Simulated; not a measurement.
## Calibrating wB97X-V/def2-TZVPP on molecular compounds of Si

The atomisation energy (no zero-point term) in kJ/mol of 6 molecular compounds of Si: x at wB97X-V/def2-TZVPP, y at CCSD(T)/CBS estimate. Shapes, held fixed at every level: PBE0-D4/def2-TZVP. Flexible molecules stand in one conformer, not always the lowest. Programs: an electronic-structure code.

| molecule | x (kJ/mol) | y (kJ/mol) |
| --- | --- | --- |
| Si2H4O2 (SMILES O[Si]O[SiH3]) | 2919 | 2923 |
| C2H6S2Si (SMILES CS[Si]SC) | 3885 | 3872 |
| C2H8N2Si (SMILES CN(C)[Si]N) | 4827 | ? |
| C3H7FOSi (SMILES CC(C)O[Si]F) | 5270 | 5268 |
| C4H10O2Si (SMILES CC(C)(C)O[Si]O) | 6852 | 6852 |
| C6H14O2Si (SMILES CC(C)O[Si]OC(C)C) | 9280 | 9267 |

**Question.** Fit y = c + s·x to the known rows and predict y for C2H8N2Si.

**Answer.** 
1. Means of the 5 rows: x = 5641.20, y = 5636.4.
2. Σ(Δx)² = 25339303, Σ(Δx·Δy) = 25304683, so the slope is 25304683/25339303 = 0.99863.
3. Intercept: 5636.4 − (0.99863) × 5641.20 = 2.9. The largest residual of the fit is 11.
4. C2H8N2Si: 2.9 + 0.99863 × 4827 = 4823 kJ/mol.

CCSD(T)/CBS estimate gives 4804 kJ/mol, so the prediction is off by +19 kJ/mol, more than the largest residual. Uncorrected, wB97X-V/def2-TZVPP misses C2H8N2Si by +23 kJ/mol, and the other rows by 6 on average. The line removes about 15 % of this miss. Left out in turn, the other rows are missed by 10 kJ/mol on average, worse than no correction. The CBS estimate extrapolates MP2 from def2-TZVPP and def2-QZVPP and adds CCSD(T) − MP2 in the triple-zeta set, cores frozen.

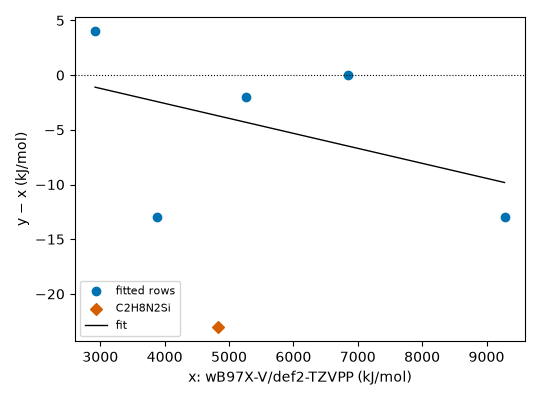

The correction y − x against x, with the fitted line and the withheld molecule.

Timing: 18 timed runs behind this (inputs of 8 to 23 atoms) needed 3 s to 9.5 min of wall time each (median 19 s), on 2 to 4 threads of various AMD EPYC, Arm Neoverse and Intel Xeon processors (where recorded), plus one NVIDIA H100 GPU for 8 of the runs. Some hosts and some GPUs were shared with other jobs. The program was a development build.
